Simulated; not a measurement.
**What NbTe2 monolayer (2H) distorts into**

Aim: this structure of NbTe2 monolayer (2H) is to be tested for unstable modes, and one is followed downhill.

Calculated with an electronic-structure code; DFT PBE, scalar-relativistic, plane waves, PAW.

### Step 1. The structure

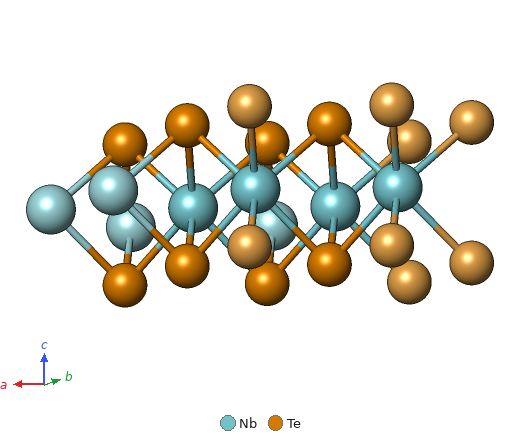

Start, viewed from a free direction; niobium teal, tellurium orange. 2×2×1 cells are drawn. Some periodic images of atoms are drawn too.

The cell holds 3 atoms: 1 Nb and 2 Te. Cell: a = 3.694 Å, b = 3.694 Å, c = 31.000 Å, α = 90.0°, β = 90.0°, γ = 120.0°. Vacuum lies along c.

### Step 2. Response at finite wavevector

The cell comes from relaxations at this level that are not shown. Stability and thermal properties need the whole zone. Linear response on a 4×4×1 q mesh gives force constants as far as a supercell of that size would.

input.yaml reads:

```yaml
crystal:
  lattice:
    - [3.6941741295, 0.0, 0.0]
    - [-1.8470870647, 3.1992486421, 0.0]
    - [0.0, 0.0, 31.0]
  atoms:
    - { symbol: Nb, position: [0.3333333333, 0.6666666667, 0.3225806452] }
    - { symbol: Te, position: [0.6666666667, 0.3333333333, 0.3819730431] }
    - { symbol: Te, position: [0.6666666667, 0.3333333333, 0.2631882473] }
  periodic: [true, true, false]
kpoints:
  mp_grid: { grid: [20, 20, 1] }
hamiltonian:
  xc: pbe
scf:
  occupations: { method: methfessel_paxton, width: 0.15 }
output:
  eigenvalues: true
phonons:
  method: dfpt
  qmesh: [4, 4, 1]
  temperatures: { t_max: 1000, t_step: 50 }
  qpath:
    path:
      - [0.0, 0.0, 0.0]
      - [0.5, 0.0, 0.0]
      - [0.33333333, 0.33333333, 0.0]
      - [0.0, 0.0, 0.0]
    npoints: 10
```

Run with:

```sh
$ dft run input.yaml --threads 8 --pin off --max-ram 14336MiB --backend cpu --events-out ev --progress --plain --runs-dir out
```

Numbers of over 12 decimals in the logs are rounded to 6 here.

The log of the run:

```text
Warning: crystal.symmetry: narrowed to the stabiliser of the run's FFT grids — unitary ops 12 → 6. A phonons.method: dfpt run fills in the rows of the dynamical matrix that it does not solve by its symmetry operations, which is exact only for operations that map its FFT grids onto themselves: filled in by any other, the frequencies could depend on the order in which like atoms are typed, or, by more than the grids' own error, on where the crystal sits among the grids' points. Excluded: 6 operations. The run can therefore solve more perturbations, solve them on more k-points, or both, and cost more. [rest of the remark cut]
Engine: dft, aarch64-unknown-linux-gnu
Pseudopotentials: kind: paw
Pseudopotential: Nb, paw, valence charge 13, recommended cutoff 420 eV (normal), Nb.paw
Pseudopotential: Te, paw, valence charge 16, recommended cutoff 420 eV (normal), Te.paw
Functional definition: PBE
  parameter kappa = 0.804
  parameter beta = 0.066725
  exchange = pbe_x(kappa = kappa, mu = beta*pi^2/3)
  correlation = pbe_c(beta = beta)
Crystal: 3 atoms, lattice volume = 366.376 Å³
Basis set: ecut = 420 eV, 7195 PW (Γ), exchange–correlation on 50×50×432 points (8 copies of the dense FFT grid, shifted against one another)
Bands: 27, of which v1, the nominal top of the filled ones, is band 23 counted from 1 (22 counted from 0)
Symmetry: 12 space group operations
k-points: 44 of 400 (irreducible under 6 space group operations, time reversal used)
Non-local potential: Nb, projectors of the file, l = 0: 3, l = 1: 2, l = 2: 2, l = 3: 1
Non-local potential: Te, projectors of the file, l = 0: 2, l = 1: 2, l = 2: 2, l = 3: 2
PAW form: soft (Blöchl's): semilocal exchange-correlation on the pseudo side does not see the compensation charge
PAW one-centre angular grid: Nb, 590 points (default); XC on 64 Gauss nodes
PAW one-centre angular grid: Te, 590 points (default); XC on 64 Gauss nodes
Initial density: superposition of atomic densities (neutral atoms: chi_scale 0, normalization atom), corrected by the library's trained network
Initial wavefunctions: pseudopotential atomic-orbital guess
Functional: x = pbe(κ = 0.804, μ = 0.219515), c = pbe(β = 0.066725)
SCF iter   1: F=—  HF=-18513.477978 eV  |F-HF|=—  |Δ(HF+E_count)|=         —  Δρ=2.60e-3  dr2=9.45e-2  ethr=1.77e-3  ⟨swp⟩=13.1  Hψ=8154  notcnv=0
preconditioner: auto → LDOS  [metal: Δε(μ)=0.045 eV  Ē_g=6.634 eV  σ=0.150 eV  W_gap=0.25  n_scr=18 (ndim 8)  ℏωp=8.0 eV  f_vac=0.751  D(μ)=3.91/eV (n_scr^D=12)  β→1.0]
SCF iter   2: F=—  HF=-18513.475990 eV  |F-HF|=—  |Δ(HF+E_count)|=   1.99e-3  S|Δr|=    0.00e0  Δρ=1.35e-3  dr2=6.04e-3  ethr=2.10e-4  ⟨swp⟩=3.2  Hψ=2324  notcnv=0
SCF iter   3: F=—  HF=-18513.475906 eV  |F-HF|=—  |Δ(HF+E_count)|=   8.48e-5  S|Δr|=    0.00e0  Δρ=5.64e-4  dr2=3.04e-3  ethr=1.34e-5  ⟨swp⟩=3.1  Hψ=2431  notcnv=0
SCF iter   4: F=—  HF=-18513.475553 eV  |F-HF|=—  |Δ(HF+E_count)|=   3.52e-4  S|Δr|=    0.00e0  Δρ=1.98e-4  dr2=2.71e-4  ethr=6.77e-6  ⟨swp⟩=3.2  Hψ=2446  notcnv=0
SCF iter   5: F=—  HF=-18513.475515 eV  |F-HF|=—  |Δ(HF+E_count)|=   3.85e-5  S|Δr|=    0.00e0  Δρ=4.48e-5  dr2=1.64e-5  ethr=6.02e-7  ⟨swp⟩=3.6  Hψ=2562  notcnv=0
SCF iter   6: F=—  HF=-18513.475522 eV  |F-HF|=—  |Δ(HF+E_count)|=   6.58e-6  S|Δr|=    0.00e0  Δρ=9.81e-6  dr2=2.42e-7  ethr=3.64e-8  ⟨swp⟩=3.4  Hψ=1978  notcnv=0
SCF iter   7: F=—  HF=-18513.475605 eV  |F-HF|=—  |Δ(HF+E_count)|=   8.32e-5  S|Δr|=    0.00e0  Δρ=1.76e-6  dr2=7.94e-9  ethr=5.37e-10  ⟨swp⟩=3.8  Hψ=2713  notcnv=0
SCF iter   8: F=—  HF=-18513.475605 eV  |F-HF|=—  |Δ(HF+E_count)|=   8.70e-8  S|Δr|=    0.00e0  Δρ=3.84e-7  dr2=5.37e-10  ethr=1.77e-11  ⟨swp⟩=3.4  Hψ=2693  notcnv=0
SCF iter   9: F=—  HF=-18513.475605 eV  |F-HF|=—  |Δ(HF+E_count)|=   2.55e-9  S|Δr|=    0.00e0  Δρ=9.15e-8  dr2=3.74e-11  ethr=1.19e-12  ⟨swp⟩=2.8  Hψ=2540  notcnv=0
SCF iter  10: F=-18513.475605 eV  HF=-18513.475605 eV  |F-HF|=1.02e-10  |Δ(HF+E_count)|=  4.07e-10  S|Δr|=    0.00e0  Δρ=2.59e-8  dr2=3.35e-12  ethr=1.00e-12  ⟨swp⟩=14.5  Hψ=8549  notcnv=0
SCF 1 converged in 10 iterations: F = -18513.475605 eV  dr2 = 3.35e-12
  greatest PAW one-centre occupation: 0.998 electrons in one spin orbital (limit 2), on the Nb atom at site 0 (counted from 0), in its partial waves of l = 0
phonons: the bands overlap, so this run is a metal and interpolates without the dipole-dipole term. If the crystal is really an insulator or semiconductor, its LO-TO splitting is missing
NSCF: frozen V_eff on 44 k-points
NSCF: frozen V_eff on 111 k-points
DFPT response loops at q = (0, 0, 0) (fractional): preconditioner auto → none (partly filled bands, converged f_vac=0.748); β = 0.50; Broyden in place of MSR1
NSCF: frozen V_eff on 420 k-points
DFPT response loops at q = (0, 0.25, 0) (fractional): mixed as the last ones told, above
NSCF: frozen V_eff on 222 k-points
DFPT response loops at q = (0, -0.5, 0) (fractional): mixed as the last ones told, above
NSCF: frozen V_eff on 800 k-points
DFPT response loops at q = (0.25, 0.25, 0) (fractional): mixed as the last ones told, above
SCF converged after 10 iterations
Stability not checked: this state was not tested for a lower state beside it, because cold or Methfessel-Paxton smearing, or corrected tetrahedra, fill the levels in a way that the test cannot read (fill_not_monotonic; see scf.lower_state_search)
Free energy (F): -18513.475605 eV
Harris-Foulkes:  -18513.475605 eV  (|F-HF|=1.02e-10)
Internal energy: -18513.471789 eV  (E = F + TS)
E sigma→0 (E₀):  -18513.474651 eV
Entropy (-TS):   -0.003816 eV (-1.272 meV/atom)
Fermi energy:    -5.014232 eV
--- Per-component energies (eV) ---
  E_band       = -1316.237441
  E_kinetic    = 753.703604
  E_local      = -94170.220841  (includes V_loc(G=0)·N_el)
  E_nonlocal   = -500.172954
  E_hartree    = 46944.378761
  E_xc         = -423.309863
  E_vxc        = -420.161340  (∫ρ·V_xc dr)
  E_paw        = -12398.659327  (= ΣΔE_a)
  E_vpaw       = -868.143044  (= ΣTr[D̂ρ^β])
  E_aug_tail   = -0.000344  (compensation charges beyond the density's cutoff)
  E_ewald      = 41280.809175
  E_smearing   = -0.003816  (= −TS)
  E_closure    = -0.000000  (closes the sum)
  Σ components = -18513.475605   (vs F -18513.475605, Δ=0.00e0)
--- Band table (eV; the first three rows and the last of 44) ---
  k-point 0: bands = [... 19 lower, -6.3088, -5.4730, -5.4730, -4.7627, -2.0738, -2.0738, -1.8203, -1.8203]
  k-point 1: bands = [... 19 lower, -6.2847, -5.5243, -5.4703, -4.7698, -2.1846, -2.0283, -1.9967, -1.8774]
  k-point 2: bands = [... 19 lower, -6.2144, -5.6646, -5.4957, -4.7998, -2.4110, -2.3583, -2.0317, -1.9069]
  k-point 43: bands = [... 19 lower, -7.6715, -7.4838, -6.3752, -4.5386, -3.3743, -2.4790, -2.0746, -0.8023]
--- Phonons (Γ-DFPT): 6 representative perturbations + reference (Σ response iterations 29) ---
  ASR residual: 8.136e-5 → 0.000e0 eV/Å²; symmetrization residual: 4.188e-5 eV/Å²
  The last average, over the group as it would stand without the narrowing to the FFT grids, took up to 1.296e-5 eV/Å² of the zone centre's force constants
  ASR residual per site (eV/Å²): 8.14e-5 3.70e-5 3.29e-5
  Γ frequencies (cm⁻¹): 0.00 0.00 0.00 90.56 90.56 155.58 199.82 199.82 241.26
--- Phonons (arbitrary-q DFPT): 4 irreducible q on the 4×4×1 mesh ---
  q = [0.0000, 0.0000, 0.0000] (star 1, of the zone-centre solve; hermiticity 5.75e-6, symmetrization 5.26e-11, taken by the last average 8.89e-7): -0.00 0.00 0.00 90.56 90.56 155.58 199.82 199.82 241.26
  q = [0.0000, 0.2500, 0.0000] (star 6, 9 solved perturbations on 210 of 400 k-point pairs; hermiticity 6.35e-6, symmetrization 1.75e-9, taken by the last average 1.03e-6): -79.33 35.98 38.39 103.64 116.58 124.43 145.65 172.32 221.09
  q = [0.0000, -0.5000, 0.0000] (star 3, 9 solved perturbations on 111 of 400 k-point pairs; hermiticity 5.93e-6, symmetrization 4.75e-9, taken by the last average 1.30e-6): -33.99 71.89 76.51 109.88 130.48 138.00 142.50 182.13 200.76
  q = [0.2500, 0.2500, 0.0000] (star 6, 6 solved perturbations in 1830 linear systems a pass and spin channel, the states on 400 of 400 k-point pairs; hermiticity 3.38e-6, symmetrization 1.64e-9, taken by the last average 1.40e-6): 40.10 71.25 75.26 121.09 130.10 130.10 141.28 187.77 201.11
  sum rule: each row above includes the acoustic sum rule's correction from the zone centre's row sums; it moved no ω² by more than (0.49 cm⁻¹)²
  mesh force constants: q→R imaginary residual 2.93e-18; ASR residual 8.136e-5 → 0.000e0 eV/Å²; symmetrization residual 7.105e-15 eV/Å²
  interpolated dispersion: 31 rows × 9 modes
  density of states and harmonic sums: on the 20×20×1 q-mesh, interpolated from the force constants of a 4×4×1 supercell (no non-analytic term)
  largest difference from the sums on the solved wave vectors: F 2.02e-2 eV, S 2.15e-5 and C_V 1.29e-6 eV/K
  zero-point energy: 0.063703 eV/cell   skipped modes (ω ≤ 0): 34, of them read as no rigid motion or as one in doubt: 31 (7.275e-1 modes/cell left out, lowest -85.27 cm⁻¹)   left out of the sums: 8.17e-2 of the cell's modes: C_V's classical limit lies that fraction below 3 k_B per atom; for a crystal, a wire or a layer, F and S can be off by more, and a phonons.interpolated_qmesh denser along its periods is the remedy for the sampling
```

It took 14 min on 8 threads of Arm Neoverse V2, shared host; peak memory 7.6 GiB.

The column dr2 measures how far the density is from self-consistency, as an energy; F and HF (Harris–Foulkes) agree once it is small.

Numbers from this step:

```
gap on the k-mesh                                       : 0 eV
sum-rule residual before enforcement                    : 8.14e-5 eV/Å²
lowest frequency on the path                            : -85.27 cm⁻¹
point group                                             : -6m2
highest frequency on the path or at a solved wavevector : 241.3 cm⁻¹
area per atom                                           : 3.94 Å²
highest optical mode at the zone centre (no LO-TO term) : 241.3 cm⁻¹
lowest optical zone-centre mode                         : 90.56 cm⁻¹
lowest mode on the q mesh (acoustic modes at Γ apart)   : -79.33 cm⁻¹
```

Frequencies (cm⁻¹) solved at each irreducible wavevector; negative means imaginary. Frequencies by wavevector, by row:

| q in reciprocal lattice units | star | mode 1 | mode 2 | mode 3 | mode 4 | mode 5 | mode 6 | mode 7 | mode 8 | mode 9 |
| --- | --- | --- | --- | --- | --- | --- | --- | --- | --- | --- |
| 0 0 0 | 1 | 0 | 0 | 0 | 90.6 | 90.6 | 155.6 | 199.8 | 199.8 | 241.3 |
| 0 0.25 0 | 6 | -79.3 | 36 | 38.4 | 103.6 | 116.6 | 124.4 | 145.7 | 172.3 | 221.1 |
| 0 -0.5 0 | 3 | -34 | 71.9 | 76.5 | 109.9 | 130.5 | 138 | 142.5 | 182.1 | 200.8 |
| 0.25 0.25 0 | 6 | 40.1 | 71.2 | 75.3 | 121.1 | 130.1 | 130.1 | 141.3 | 187.8 | 201.1 |

Interpolated from a 4×4×1 q mesh. The phonon branches at the labelled points (cm⁻¹):

| point | branch 1 | branch 2 | branch 3 | branch 4 | branch 5 | branch 6 | branch 7 | branch 8 | branch 9 |
| --- | --- | --- | --- | --- | --- | --- | --- | --- | --- |
| Γ | 0 | 0 | 0 | 91 | 91 | 156 | 200 | 200 | 241 |
| M | -34 | 72 | 76 | 110 | 130 | 138 | 142 | 182 | 201 |
| K | 82 | 83 | 96 | 122 | 132 | 135 | 146 | 173 | 219 |
| Γ | 0 | 0 | 0 | 91 | 91 | 156 | 200 | 200 | 241 |

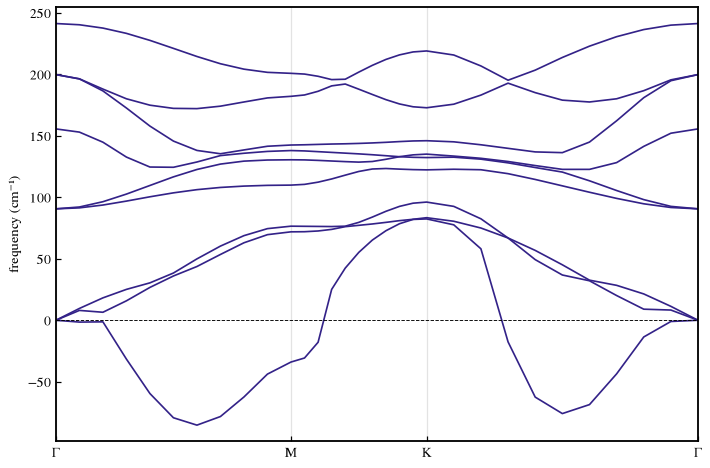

Phonon branches along the path.

Symmetry leaves 4 wavevectors to solve. The lowest mode among them, the acoustic zeros apart, lies at q = (0, 0.25, 0) and is imaginary, 79.3i cm⁻¹, so the energy falls along it. Between them the interpolated path dips to 85i cm⁻¹.

### Step 3. The mode frozen in, largest atomic shift 0 Å

The mode followed lies at q = (0, -0.5, 0) with frequency 34.0i cm⁻¹, one of the unstable modes though not the softest. At small amplitude the distorted cell has space group no. 25 by a symmetry search on the positions. The undistorted cell that holds it gives the zero of energy on the same k mesh.

System of this step: NbTe2 monolayer (2H). The cell holds 6 atoms: 2 Nb and 4 Te. Cell: a = 3.694 Å, b = 6.398 Å, c = 31.000 Å, α = 90.0°, β = 90.0°, γ = 90.0°. It derives from NbTe2. Vacuum lies along c.

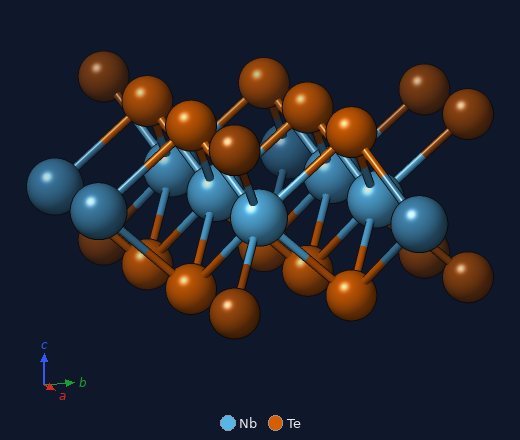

The cell of this step (niobium blue, tellurium orange). 2×1×1 cells are drawn. Some periodic images of atoms are drawn too.

input.yaml reads:

```yaml
crystal:
  lattice:
    - [3.6941741295, 0.0, 0.0]
    - [1.0e-10, 6.3984972842, 0.0]
    - [0.0, 0.0, 31.0]
  atoms:
    - { symbol: Nb, position: [0.0, 0.3333333333, 0.3225806452] }
    - { symbol: Nb, position: [0.5, 0.8333333333, 0.3225806452] }
    - { symbol: Te, position: [0.5, 0.1666666667, 0.3819730431] }
    - { symbol: Te, position: [0.0, 0.6666666667, 0.3819730431] }
    - { symbol: Te, position: [0.5, 0.1666666667, 0.2631882473] }
    - { symbol: Te, position: [0.0, 0.6666666667, 0.2631882473] }
  periodic: [true, true, false]
kpoints:
  mp_grid: { grid: [10, 6, 1] }
hamiltonian:
  xc: pbe
scf:
  occupations: { method: methfessel_paxton, width: 0.15 }
output:
  forces: true
  stress: true
  eigenvalues: true
```

The log of the run:

```text
[...]
Crystal: 6 atoms, lattice volume = 732.752 Å³
Basis set: ecut = 420 eV, 14391 PW (Γ), exchange–correlation on 50×90×432 points (8 copies of the dense FFT grid, shifted against one another)
Bands: 54, of which v1, the nominal top of the filled ones, is band 45 counted from 1 (44 counted from 0)
Symmetry: 8 space group operations
[...]
k-points: 24 of 60 (time reversal used)
[...]
k-point 1: bands = [... 41 lower, -5.6086, -5.4793, -5.3976, -5.3974, -4.7850, -3.0020, -2.7738, -2.3339, ... 5 higher]
  k-point 2: bands = [... 41 lower, -5.9342, -5.6532, -5.5602, -5.4151, -4.9138, -2.9579, -2.9107, -2.8009, ... 5 higher]
  k-point 23: bands = [... 41 lower, -6.2762, -5.3439, -5.3439, -5.3221, -5.3221, -3.0142, -3.0142, -2.6594, ... 5 higher]
  ° read free of the cell's end (the report's vacuum.weakly_bound_levels)
[key lines of the parts left out:]
SCF converged after 7 iterations
Free energy (F): -37026.951769 eV
Fermi energy:    -5.009926 eV
P = ½ c Tr σ = 0.0061 N/m
```

It took 10 s on 8 threads; peak memory 2.1 GiB; 76 s of CPU time.

This step gave:

| Item | Value |
| --- | --- |
| energy from the undistorted cell | 0 meV/atom |

### Step 4. The mode frozen in, largest atomic shift 0.08 Å

The atoms are moved along the unstable eigenvector, the largest shift by 0.08 Å, with the cell fixed.

input.yaml, the sections that differ from step 3:

```yaml
crystal:
  lattice:
    - [3.6941741295, 0.0, 0.0]
    - [1.0e-10, 6.3984972842, 0.0]
    - [0.0, 0.0, 31.0]
  atoms:
    - { symbol: Nb, position: [0.0, 0.3208303977, 0.3225806452] }
    - { symbol: Nb, position: [0.5, 0.845836269, 0.3225806452] }
    - { symbol: Te, position: [0.5, 0.1679338181, 0.3833790212] }
    - { symbol: Te, position: [0.0, 0.6653995152, 0.380567065] }
    - { symbol: Te, position: [0.5, 0.1679338181, 0.2617822692] }
    - { symbol: Te, position: [0.0, 0.6653995152, 0.2645942253] }
  periodic: [true, true, false]
# kpoints, hamiltonian, scf, output: as in step 3
```

The log of the run:

```text
[...]
Crystal: 6 atoms, lattice volume = 732.752 Å³
Basis set: ecut = 420 eV, 14391 PW (Γ), exchange–correlation on 50×90×432 points (8 copies of the dense FFT grid, shifted against one another)
Bands: 54, of which v1, the nominal top of the filled ones, is band 45 counted from 1 (44 counted from 0)
Symmetry: 4 space group operations
[...]
k-points: 24 of 60 (time reversal used)
[...]
k-point 1: bands = [... 41 lower, -5.5797, -5.4307, -5.3824, -5.3767, -4.7870, -2.9937, -2.8440, -2.3312, ... 5 higher]
  k-point 2: bands = [... 41 lower, -5.8957, -5.6111, -5.5342, -5.3913, -4.9119, -3.1142, -2.9613, -2.6429, ... 5 higher]
  k-point 23: bands = [... 41 lower, -6.0388, -5.4898, -5.4111, -5.2306, -5.2267, -3.0604, -2.9448, -2.6029, ... 5 higher]
  ° read free of the cell's end (the report's vacuum.weakly_bound_levels)
[key lines of the parts left out:]
SCF converged after 9 iterations
Free energy (F): -37026.952649 eV
Fermi energy:    -5.026818 eV
P = ½ c Tr σ = 0.0059 N/m
```

Elapsed: 13 s, on 8 threads; peak memory 2.1 GiB.

This step gave:

| Item | Value |
| --- | --- |
| energy from the undistorted cell | -0.395 meV/atom |

The energy, extrapolated to zero smearing, is -0.40 meV/atom against the undistorted cell.

### Step 5. Energy along the mode, all amplitudes (two of the runs are shown above)

An imaginary frequency means negative curvature, so the energy should fall and then rise again as anharmonic terms take over.

This step gave:

| Quantity | Value |
| --- | --- |
| depth at the lowest point sampled | 0.395 meV/atom |
| largest atomic shift at that point | 0.08 Å |

The energy from the parent by largest atomic shift:

| largest atomic shift (Å) | energy from the parent (meV/atom) |
| --- | --- |
| 0.0000 | 0 |
| 0.0400 | -0.205 |
| 0.0800 | -0.395 |
| 0.1400 | 4.55 |

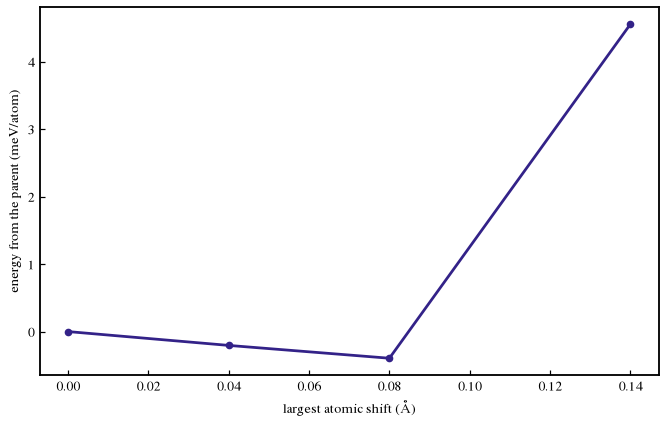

Energy from the parent, plotted against largest atomic shift.

Displacement at unit largest shift by atom:

| atom | x (Å) | y (Å) | z (Å) | size |
| --- | --- | --- | --- | --- |
| Nb1 | 0.00 | -1.00 | 0.00 | 1.00 |
| Nb2 | 0.00 | 1.00 | 0.00 | 1.00 |
| Te3 | 0.00 | 0.10 | 0.55 | 0.55 |
| Te4 | 0.00 | -0.10 | -0.55 | 0.55 |
| Te5 | 0.00 | 0.10 | -0.55 | 0.55 |
| Te6 | 0.00 | -0.10 | 0.55 | 0.55 |

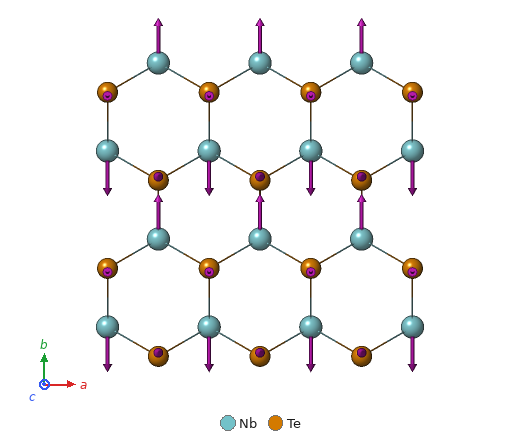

Displacement at unit largest shift as arrows, the longest 1 Å. 3×2×1 cells are drawn. Some periodic images of atoms are drawn too.

The lowest of the steps tried is at 0.08 Å, 0.395 meV/atom below the parent; the bottom of the well need not coincide with a step.

[end of part 1 of 2]

[Logs are printed without paths, hosts, clocks, repeated set-up lines and the standing remarks that a program may print on its own settings, such as how far it seeks lower states.]

[Hosts, paths, dates, database ids (printed as entryN), source tags and the programs' standing remarks are cut or masked in the printed files.]
